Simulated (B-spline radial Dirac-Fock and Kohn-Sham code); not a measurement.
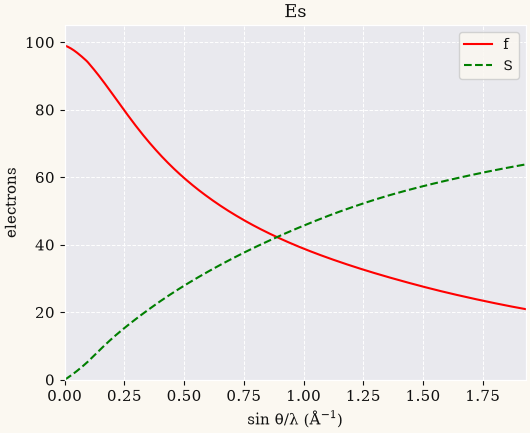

The X-ray form factor f and the incoherent scattering function S against sin θ/λ. Species: the einsteinium atom, configuration [Rn] 5f11 6d2, which is not the ground configuration. The calculation used the spherical Dirac–Fock density (average of configuration), S by Waller and Hartree (a radial B-spline solver).

What is f at sin θ/λ = 0.98 Å⁻¹?

39.4 electrons.

Where do f and S cross?

Between sin θ/λ = 0.82 Å⁻¹ and sin θ/λ = 0.98 Å⁻¹.

Where has f fallen to half its forward value?

Near sin θ/λ = 0.70 Å⁻¹.

How many electrons does the species have?

99, the value of f at zero angle.
